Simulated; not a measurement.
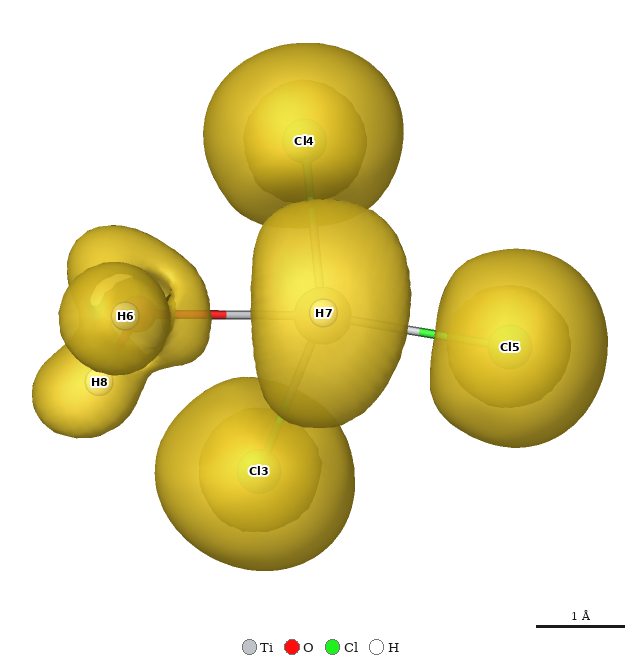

The picture shows: Cl$_{3}$H$_{3}$OTi. Isosurface of the electron localisation function at 0.8 (yellow), seen at a tilt. Core shells and regions of very low density are left out.

These are results of RKS B3LYP-D4/def2-SVP, not measurements.

```xyz
8

Ti   -0.4118    0.4129   -0.5210
O     0.4242   -0.8722    1.0879
Cl    0.5477   -1.1644   -1.7995
Cl   -2.4340    0.1181    0.2536
Cl   -0.5501    2.1115   -1.8822
H     1.0061   -0.4245    1.7189
H     0.4860    1.4072    0.4716
H     0.9319   -1.5886    0.6709
```

Describe the localisation domains.

The ELF exceeds this value in one region around a hydrogen nucleus, three regions wrapped around Cl (the valence shell of each) and one joined region spread over several atoms (H, O), in which their bonds and any lone pairs are merged.

Values along some short contacts:
Ti–Cl (2.18 Å): the ELF peaks at about 0.85 in the valence shell of Cl, 0.8 Å from its nucleus, and is about 0.40 at the midpoint. Ti–O (2.22 Å): the ELF peaks at about 0.90 in the valence shell of O, 0.6 Å from its nucleus, and is about 0.10 at the midpoint.

Run time: the B3LYP-D4/def2-SVP relaxation behind this (8 atoms in its input) needed 67 s (wall time) on 2 threads of Arm Neoverse V2, with a peak memory of 0.3 GiB. The command was `dft run input.yaml --threads 2 --pin off --max-ram 3072MiB --backend cpu --events-out ev --progress --plain --runs-dir out`. The host was shared, so the time is rough. The program was a development build.
